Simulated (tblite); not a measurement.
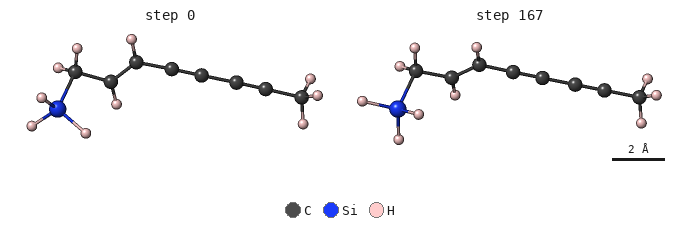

The structure of C$_{8}$H$_{10}$Si before (left) and after (right) a relaxation, at one scale.

A ball-and-stick model, seen at a tilt.

The calculation used GFN2-xTB geometry optimisation, gas phase in tblite 0.8.0. 

**What changed between the two?**

An H atom moves most after the best rigid fit: 1.24 Å. Largest moves by element: H 1.24 Å, C 0.23 Å, Si 0.01 Å. Some distances before and after: C–C 1.422 → 1.354 Å, C–C 1.483 → 1.442 Å, C–C 1.440 → 1.400 Å, C–Si 1.881 → 1.915 Å. Bond angles that change, for instance: C–C–C 117.9° → 124.2°, C–C–H 122.8° → 116.4°, C–C–Si 105.9° → 110.7°. Among other motions, groups turn about C–Si by about 50°. Over 167 geometry steps the energy falls by 9.73 kcal/mol.

Timing: the GFN2-xTB geometry optimisation behind this (19 atoms in its input) needed 2.1 s of wall time on one thread of Arm Neoverse N1, with a peak memory of 0.18 GiB. The host was shared with other jobs.
